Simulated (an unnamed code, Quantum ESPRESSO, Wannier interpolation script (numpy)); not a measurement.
# Berry curvature and Hall response of free-standing triangular Fe monolayer, spacing 2.822 A, part 2 of 2

Wanted: a Wannier model of free-standing triangular Fe monolayer, spacing 2.822 A with spin–orbit coupling, checked against the run, and its Hall response.

unnamed code; PBEsol, plane waves, spinors with spin–orbit coupling; Wannier interpolation.

So far. Step 2 (The state with spin–orbit coupling): The run ends ferromagnetic, in the typed pattern. Step 3 (The Wannier set): The run wrote the overlaps, projections and energies for the next step.

## Step 4: Sums over the zone

Level of this step: Wannier interpolation of PBEsol plane-wave DFT on spinors with spin-orbit coupling, norm-conserving fully relativistic potentials; rigid bands, intrinsic parts; majority spin along the axis (Wannier interpolation script (numpy)).

Now the model is summed over the zone. Several meshes show the convergence; the finer ones use the symmetry of the state to skip equivalent points.

A script picks the subspace from the projections, lowers the spread by a short descent, and takes spin and orbital operators from the orthonormalised projections. Pairs of states closer than 0.02 eV are damped in the spin and orbital sums (the key broadening serves the optics alone). Meshes are rounded to multiples of the Wannier mesh, and the results are averaged over the point group, which imposes its zeros and equalities. The tops of the windows are set anew from the energies on the Wannier mesh. The cell holds 14.0 Å along the normal, vacuum included. Logs give S/cm of that cell; tables and results give the sheet's conductance, and components with a current or field along the normal have no meaning. The axis is that of the majority spin, which the programs print as a positive magnetization.

Contents of berry.in:

```
seed = w
model = projections
fermi_energy = -1.30470
temperature = 300
threads = 2
electrons = 8
moments = -0.000 -0.000 2.868
meshes = 66 66 1  144 144 1  216 216 1
reduce_mesh = true
outer_window = -6.62 34.65
frozen_window = -6.62 1.70
subspace_iterations = 15
spread_steps = 150
start = atomic
broadening = 0.1
plane = -0.5 -0.5 -0.0  1 0 0  0 1 0
plane_points = 61
node_window = 0.2
node_mesh = 14
tight_binding_limit = true
bands_file = bands.tsv
path = 0 0 0  0.49999998 3.18e-08 0  0.33333332 0.33333338 0  0 0 0
check_window = 1.5
```

Launch:

```bash
$ python berry.py berry.in
```

What it wrote:

```text
Wannier interpolation of Berry-phase quantities

 bands 128, functions 18, k-points 36 (6 6 1), neighbours 8
 states in the outer window: 88 to 119; frozen: 10 to 14
 subspace: Omega_I = 14.0244 A^2 after 15 iterations; least singular value of the projections 1.35e-01; spread descent 150 steps; share on the trial orbitals 0.9629
 total spread 19.2093 A^2
   n      centre (A)                     spread (A^2)
   1    0.2075    0.0898    7.8743     1.7194
   2    0.1842    0.0508    6.0743     1.4889
   3    0.2068    0.0895    6.1254     1.7202
   4    0.1836    0.0507    7.9260     1.4906
   5   -0.5743    0.0210    7.0012     1.5078
   6   -0.6031    0.0146    6.9987     1.5433
[...]
sums are averaged over 24 operations of the point group (12 with time reversal)
 Fermi level of the model for 8 electrons at 300 K: -1.3332 eV (-28 meV from the typed one)

 bands on the path within 1.5 eV of the Fermi level: miss against the run's own, r.m.s. 24.9 meV, largest 257 meV (529 levels)
 model ready after 9 s

 anomalous Hall conductivity at the Fermi level (S/cm)
   mesh            T = 0: yz          zx          xy    |  T: yz          zx          xy       seconds   points summed
   66   66    1          0.0         0.0      -283.0  |         0.0         0.0      -225.0       2.3      4356
  144  144    1          0.0         0.0      -303.3  |         0.0         0.0      -233.1       1.2      2196
  216  216    1          0.0         0.0      -301.9  |         0.0         0.0      -232.4       2.4      4572
 mesh 66 66 1: spin Hall z:xy x:yz y:zx     -98.6      -0.3       3.7; orbital     454.6     -81.8     167.9; Nernst   0.000   0.000   0.459
 mesh 144 144 1: spin Hall z:xy x:yz y:zx    -101.9      -0.3       3.6; orbital     453.9     -81.1     166.8; Nernst   0.000   0.000   0.515
 mesh 216 216 1: spin Hall z:xy x:yz y:zx    -101.3      -0.3       3.6; orbital     453.7     -81.0     166.7; Nernst   0.000   0.000   0.499
 without the off-diagonal position elements, mesh 144 144 1, at T:         0.0         0.0      -229.8
 largest part removed by the averaging on the shifted mesh 66 66 1 (noise of model and mesh): ahc 0, shc 2, ohc 4

 at the Fermi level, T = 300 K: states below 8.000, density of states 1.646 /eV a cell
 anomalous Nernst conductivity yz zx xy (A/(m K)):     0.000     0.000     0.499
 plasma energies xx yy zz (eV):    3.632    3.632    0.000
 spin moment of the model (muB):    0.000    0.000    3.156
 orbital moment about the atoms (muB):   0.0000   0.0000   0.1104
 spin Hall conductivity ((hbar/e) S/cm); rows current, columns field
   x         0.0        0.0        0.0
             0.0        0.0       -0.3
             0.0       -3.6        0.0
   y         0.0        0.0        0.3
             0.0        0.0        0.0
             3.6        0.0        0.0
   z         0.0     -101.3        0.0
           101.3        0.0        0.0
             0.0        0.0        0.0
 orbital (atom-centred) Hall conductivity ((hbar/e) S/cm); rows current, columns field
   x         0.0        0.0        0.0
             0.0        0.0      -81.0
             0.0     -166.7        0.0
   y         0.0        0.0       81.0
             0.0        0.0        0.0
           166.7        0.0        0.0
   z         0.0      453.7        0.0
          -453.7        0.0        0.0
             0.0        0.0        0.0
[...]
curvature map on 61 x 61 points: largest |Omega| x y z (A^2)        0.1        0.2     1576.7

 touching points of neighbouring bands within 0.2 eV: 3 found (0 s; the search isn't exhaustive)
    k (fractional)              lower band  E-EF (eV)  Chern number
  -0.0155  -0.1262   0.0000        8       0.169 line or unresolved
  -0.3432   0.4457   0.0000        8       0.129 line or unresolved
   0.4485  -0.3495   0.0000        8       0.194 line or unresolved

 done after 17 s
```

The job ended after 17 s (2 threads of Arm Neoverse N1, shared host; peak memory 0.39 GiB; 24 s of CPU time).

Counting electrons on the dense mesh moves the Fermi energy by -28 meV from the typed one; the mesh and smearing of the self-consistent run and the miss of the model all enter. All sums of the script use the moved value.

The model follows the run's bands within 1.5 eV of the Fermi energy to 25 meV r.m.s. and 257 meV at worst, inside the 50 and 400 meV that were set as limits.

Wannier model against the run's bands. The electronic bands at the labelled points (eV, zero at the Fermi level of the self-consistent run; # counts the bands kept):

```
point     #4     #5     #6     #7     #8    #9   #10   #11
    Γ  -2.52  -2.40  -2.07  -2.00   0.03  0.30  0.31  0.41
    M  -2.23  -1.49  -1.31  -0.60   0.84  1.01  1.31  1.33
    K  -2.66  -2.56  -0.40  -0.35  -0.04  0.01  1.08  5.74
    Γ  -2.52  -2.40  -2.07  -2.00   0.03  0.30  0.31  0.41
```

The same for DFT:

```
point     #4     #5     #6     #7     #8    #9   #10   #11
    Γ  -2.52  -2.40  -2.07  -2.00   0.03  0.30  0.31  0.41
    M  -2.23  -1.49  -1.31  -0.60   0.84  1.01  1.31  1.33
    K  -2.66  -2.56  -0.40  -0.35  -0.04  0.01  1.08  4.70
    Γ  -2.52  -2.40  -2.07  -2.00   0.03  0.30  0.31  0.41
```

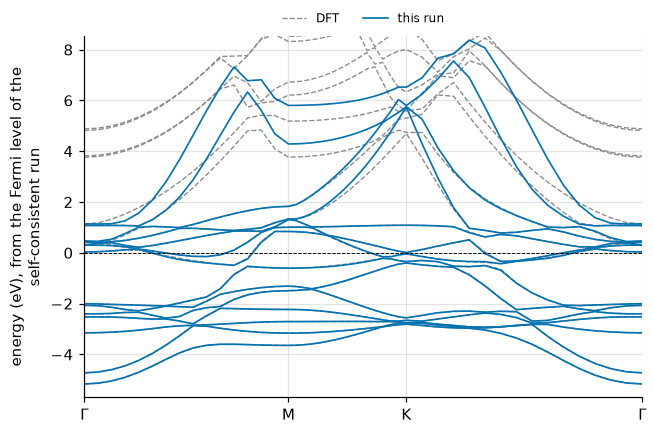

Electronic bands along the path; dashed: DFT.

On the meshes from coarse to fine the Hall conductance at 300 K reads -0.813, -0.842 and -0.840 e²/h. The last step changes it by under 1 %, so at the Fermi energy the sum has settled for this model.

On the meshes from coarse to fine the spin Hall component z:xy at 300 K reads -0.356, -0.368 and -0.366 (hbar/e) e²/h. The last step changes it by under 1 %, so at the Fermi energy the sum has settled for this model.

T = 300 K, mesh [216, 216, 1]. Table of anomalous Hall conductivity, xy by shift of the Fermi energy, zero at the neutral filling:

```
shift of the Fermi energy (eV)  anomalous Hall conductivity, xy (e²/h)
                          -1.4                                  -0.383
                          -1.2                                  -0.239
                          -1.0                                  -0.209
                          -0.8                                  -0.276
                          -0.6                                   -1.17
                          -0.4                                  -0.096
                          -0.2                                   -0.18
                           0.0                                  -0.840
                           0.2                                  -0.886
                           0.4                                      -1
                           0.6                                  -0.658
                           0.8                                  -0.144
                           1.0                                  -0.317
                           1.2                                   0.468
                           1.4                                  0.0440
```

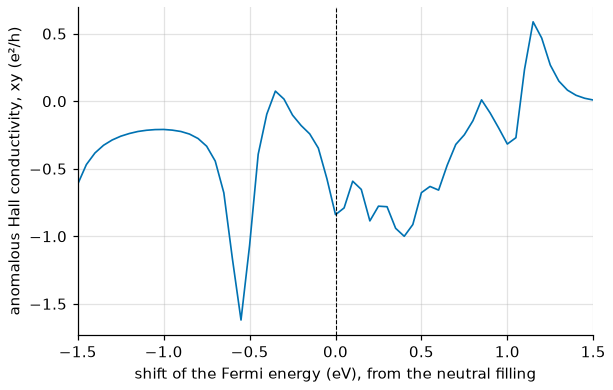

Anomalous Hall conductivity, xy against shift of the Fermi energy.

T = 300 K, mesh [216, 216, 1]. The spin Hall conductivity, z:xy by shift of the Fermi energy, zero at the neutral filling:

```
shift of the Fermi energy (eV)  spin Hall conductivity, z:xy ((hbar/e) e²/h)
                         -1.50                                          0.27
                         -1.25                                         0.076
                         -1.00                                         0.009
                         -0.75                                        -0.093
                         -0.50                                        -0.726
                         -0.25                                          0.01
                          0.00                                        -0.366
                          0.25                                        -0.319
                          0.50                                        -0.263
                          0.75                                        -0.119
                          1.00                                        -0.113
                          1.25                                         0.143
                          1.50                                         0.015
```

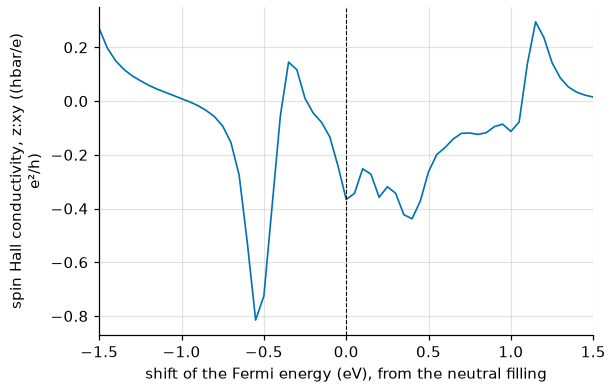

Spin Hall conductivity, z:xy, plotted against shift of the Fermi energy.

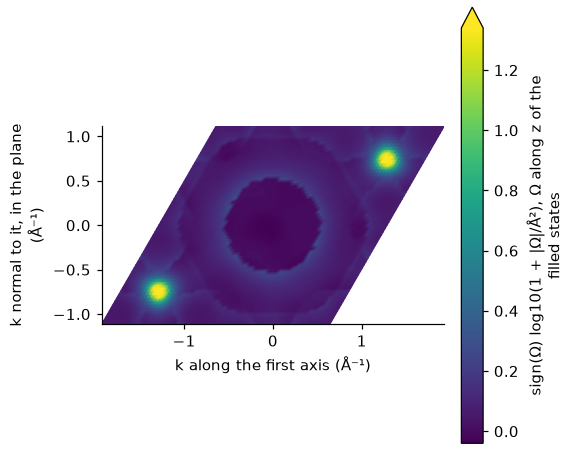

Sign(Ω) log10(1 + |Ω|/Å²), Ω along z of the filled states over k along [1.0, 0.0, 0.0] and k along [0.0, 1.0, 0.0].

## Step 5: A variant

The frozen window is ended under the Fermi energy on purpose, to show what it protects.

Contents of berry.in:

```
seed = w
model = projections
fermi_energy = -1.30470
temperature = 300
threads = 2
electrons = 8
moments = -0.000 -0.000 2.868
meshes = 66 66 1  144 144 1
reduce_mesh = true
outer_window = -6.62 34.65
subspace_iterations = 15
spread_steps = 150
start = atomic
broadening = 0.1
frozen_window = -6.62 -2.80
bands_file = bands.tsv
path = 0 0 0  0.49999998 3.18e-08 0  0.33333332 0.33333338 0  0 0 0
check_window = 1.5
```

Launch:

```bash
$ python berry.py berry.in
```

What it wrote:

```text
Wannier interpolation of Berry-phase quantities

 bands 128, functions 18, k-points 36 (6 6 1), neighbours 8
 states in the outer window: 88 to 119; frozen: 4 to 7
 subspace: Omega_I = 11.7268 A^2 after 15 iterations; least singular value of the projections 1.35e-01; spread descent 47 steps; share on the trial orbitals 0.9447
 total spread 19.5751 A^2
   n      centre (A)                     spread (A^2)
   1    0.0000    0.0000    7.0010     1.7298
   2    0.0000    0.0000    6.9990     1.8282
   3    0.0000    0.0000    6.9989     1.8729
   4    0.0000    0.0000    7.0011     1.9148
   5    0.0000    0.0000    7.0000     1.8032
   6    0.0000    0.0000    7.0000     1.8701
[...]
sums are averaged over 24 operations of the point group (12 with time reversal)
 Fermi level of the model for 8 electrons at 300 K: -1.0167 eV (+288 meV from the typed one)

 bands on the path within 1.5 eV of the Fermi level: miss against the run's own, r.m.s. 191.9 meV, largest 708 meV (498 levels)
 model ready after 7 s

 anomalous Hall conductivity at the Fermi level (S/cm)
   mesh            T = 0: yz          zx          xy    |  T: yz          zx          xy       seconds   points summed
   66   66    1          0.0         0.0      -327.9  |         0.0         0.0      -284.1       2.3      4356
  144  144    1          0.0         0.0      -330.0  |         0.0         0.0      -284.6       1.2      2196
 mesh 66 66 1: spin Hall z:xy x:yz y:zx    -126.7       0.4      12.4; orbital     537.3     -98.2     108.0; Nernst   0.000   0.000   0.239
 mesh 144 144 1: spin Hall z:xy x:yz y:zx    -126.8       0.4      12.9; orbital     537.7     -98.3     108.2; Nernst   0.000   0.000   0.248
 largest part removed by the averaging on the shifted mesh 66 66 1 (noise of model and mesh): ahc 0, shc 0, ohc 0

 at the Fermi level, T = 300 K: states below 8.002, density of states 2.251 /eV a cell
 anomalous Nernst conductivity yz zx xy (A/(m K)):     0.000     0.000     0.248
 plasma energies xx yy zz (eV):    3.618    3.618    0.000
 spin moment of the model (muB):    0.000    0.000    3.175
 orbital moment about the atoms (muB):   0.0000   0.0000   0.1927
 spin Hall conductivity ((hbar/e) S/cm); rows current, columns field
   x         0.0        0.0        0.0
             0.0        0.0        0.4
             0.0      -12.9        0.0
   y         0.0        0.0       -0.4
             0.0        0.0        0.0
            12.9        0.0        0.0
   z         0.0     -126.8        0.0
           126.8        0.0        0.0
             0.0        0.0        0.0
 orbital (atom-centred) Hall conductivity ((hbar/e) S/cm); rows current, columns field
   x         0.0        0.0        0.0
             0.0        0.0      -98.3
             0.0     -108.2        0.0
   y         0.0        0.0       98.3
             0.0        0.0        0.0
           108.2        0.0        0.0
   z         0.0      537.7        0.0
          -537.7        0.0        0.0
             0.0        0.0        0.0
[...]
done after 11 s
```

The job ended after 11 s (2 threads; peak memory 0.39 GiB; 15 s of CPU time).

Read from the output:

```yaml
gauge_invariant_spread: 11.73 Å²
miss_along_the_path_near_the_fermi_energy_r_m_s: 0.1919 eV
miss_along_the_path_near_the_fermi_energy_largest: 0.7080 eV
total_spread: 19.58 Å²
```

The miss along the path goes from 25 to 192 meV r.m.s. This model isn't held to the run's states at the Fermi energy, so its sums don't count.

## Step 6: A changed input

One choice of the model is changed to see whether the results hang on it: a narrow outer window.

Changes to berry.in since step 5:

```diff
@@ -9,3 +9,3 @@
 reduce_mesh = true
-outer_window = -6.62 34.65
+frozen_window = -6.62 1.70
 subspace_iterations = 15
@@ -14,3 +14,3 @@
 broadening = 0.1
-frozen_window = -6.62 -2.80
+outer_window = -6.62 7.84
 bands_file = bands.tsv
```

Launch:

```bash
$ python berry.py berry.in
```

What it wrote:

```text
Wannier interpolation of Berry-phase quantities

 bands 128, functions 18, k-points 36 (6 6 1), neighbours 8
 states in the outer window: 18 to 24; frozen: 10 to 14
 subspace: Omega_I = 31.3376 A^2 after 15 iterations; least singular value of the projections 7.38e-13; spread descent 150 steps; share on the trial orbitals 0.9711
 total spread 76.9713 A^2
   n      centre (A)                     spread (A^2)
   1    0.0045   -0.0098    6.8535     6.5876
   2    0.0055   -0.0059    6.9851     6.5309
   3    0.0007   -0.0006    6.8753     4.9343
   4   -0.0069   -0.0058    7.1975     5.6426
   5    0.0215   -0.1065    7.4361    11.3571
   6    0.0589   -0.0852    6.5658    11.0429
[...]
sums are averaged over 24 operations of the point group (12 with time reversal)
 Fermi level of the model for 8 electrons at 300 K: -1.3133 eV (-9 meV from the typed one)

 bands on the path within 1.5 eV of the Fermi level: miss against the run's own, r.m.s. 55.1 meV, largest 339 meV (523 levels)
 model ready after 6 s

 anomalous Hall conductivity at the Fermi level (S/cm)
   mesh            T = 0: yz          zx          xy    |  T: yz          zx          xy       seconds   points summed
   66   66    1          0.0         0.0      -186.0  |         0.0         0.0      -141.1       2.3      4356
  144  144    1          0.0         0.0      -100.5  |         0.0         0.0        10.7       1.2      2196
 mesh 66 66 1: spin Hall z:xy x:yz y:zx    -122.6       2.2       3.7; orbital     569.7     -39.1      51.3; Nernst   0.000   0.000   0.110
 mesh 144 144 1: spin Hall z:xy x:yz y:zx    -112.2       0.7       6.8; orbital     552.2     -42.1      62.1; Nernst   0.000   0.000   1.058
 largest part removed by the averaging on the shifted mesh 66 66 1 (noise of model and mesh): ahc 3, shc 312, ohc 94

 at the Fermi level, T = 300 K: states below 8.001, density of states 2.413 /eV a cell
 anomalous Nernst conductivity yz zx xy (A/(m K)):     0.000     0.000     1.058
 plasma energies xx yy zz (eV):    3.658    3.658    0.000
 spin moment of the model (muB):    0.000    0.000    3.116
 orbital moment about the atoms (muB):   0.0000   0.0000   0.0858
 spin Hall conductivity ((hbar/e) S/cm); rows current, columns field
   x         0.0        0.0        0.0
             0.0        0.0        0.7
             0.0       -6.8        0.0
   y         0.0        0.0       -0.7
             0.0        0.0        0.0
             6.8        0.0        0.0
   z         0.0     -112.2        0.0
           112.2        0.0        0.0
             0.0        0.0        0.0
 orbital (atom-centred) Hall conductivity ((hbar/e) S/cm); rows current, columns field
   x         0.0        0.0        0.0
             0.0        0.0      -42.1
             0.0      -62.1        0.0
   y         0.0        0.0       42.1
             0.0        0.0        0.0
            62.1        0.0        0.0
   z         0.0      552.2        0.0
          -552.2        0.0        0.0
             0.0        0.0        0.0
[...]
done after 10 s
```

Run time: 10 s. Hardware: 2 threads; peak memory 0.39 GiB; 14 s of CPU time.

Read from the output:

```yaml
gauge_invariant_spread: 31.34 Å²
miss_along_the_path_near_the_fermi_energy_r_m_s: 0.05506 eV
miss_along_the_path_near_the_fermi_energy_largest: 0.3394 eV
total_spread: 76.97 Å²
```

The miss along the path goes from 25 to 55 meV r.m.s. That is beyond the limits, so its sums don't count.

## Step 7: By hand

The log gives -232.4 S/cm for a cell 14.00 Å high. A sheet's conductance is that value times the height: -232.4 S/cm × 14.00×10⁻⁸ cm = -3.254×10⁻⁵ S. One quantum is e²/h = 3.874×10⁻⁵ S, so the sheet carries -0.840 e²/h, whatever the vacuum.

## Step 8: Outcome

- state: ferromagnetic
- anomalous Hall conductivity at 300 K, σ_xy: -0.84 e²/h
- anomalous Nernst conductivity at 300 K: 0.70 nA/K, in doubt
- spin Hall conductivity z:xy (spin:current,field) at 300 K: -0.366 (hbar/e) e²/h
- Wannier functions: 18, miss along the path 25 meV r.m.s. near the Fermi energy

At 300 K the intrinsic Hall conductivity of the sheet is -0.84 e²/h. The spin Hall conductivity z:xy is -0.366 (hbar/e) e²/h. In doubt: the Nernst value (not checked against a second model). A shift of the Fermi energy by ±0.1 eV moves the largest component between -0.84 and -0.347 e²/h, so doping, disorder or another functional can change it much. Leaving out the off-diagonal position elements (the tight-binding limit) moves the Hall vector by 1.4 %. The curvature is concentrated in small spots (up to 1577 Å² on the map), which is why the sums need dense meshes. In the results only the spin Hall component with the spin along the moments is given; where spin–orbit splittings are small, it also hangs on the damping of close pairs (0.02 eV here). Only the intrinsic part is computed; wherever there are carriers, scattering adds side-jump and skew parts of either sign. The typed magnetic state was kept; it was not shown to be the lowest, and a real sample may order otherwise. The atoms were not relaxed.

[Logs and program files are shortened in this print: banners, set-up blocks, solver, clock and traceback lines can be left out without a mark of their own.]

[Logs are printed without paths, hosts, clocks, repeated set-up lines and the standing remarks that a program may print on its own settings, such as how far it seeks lower states.]

[Hosts, paths, dates, database ids (printed as entryN), source tags and the programs' standing remarks are cut or masked in the printed files.]

[Where a cell is said to come from a database of computed structures, the database is the Materials Project.]

[Lattice constants of own cells that a recipe calls measured were typed without a cited source.]

[This study's Quantum ESPRESSO runs used version 7.5.]
